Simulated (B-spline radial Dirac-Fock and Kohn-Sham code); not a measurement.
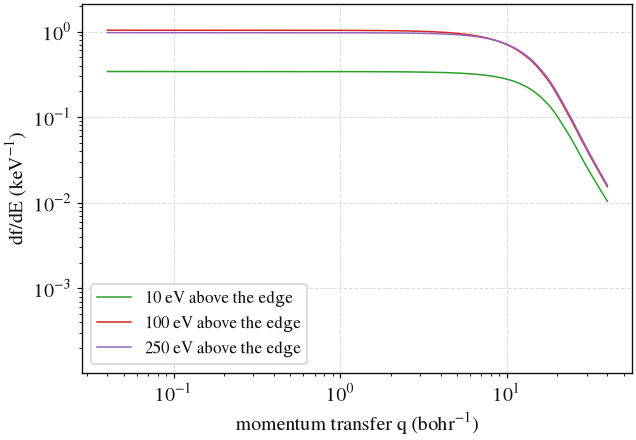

The generalised oscillator strength of one subshell against momentum transfer, at the energies in the key. System: neutral Rf, M4 (3d3/2) edge at 5336.0 eV (a computed orbital energy). Method: first Born approximation, a Dirac–Hartree–Slater potential with a Latter tail, continuum alone (no white lines) (computed with a B-spline radial atomic code).

> Is there a maximum at finite q at 250 eV above the edge?

No marked one: the strength stays within 10 % of its optical limit until it falls off.

> What is the optical limit 250 eV above the edge?

0.969 keV⁻¹.
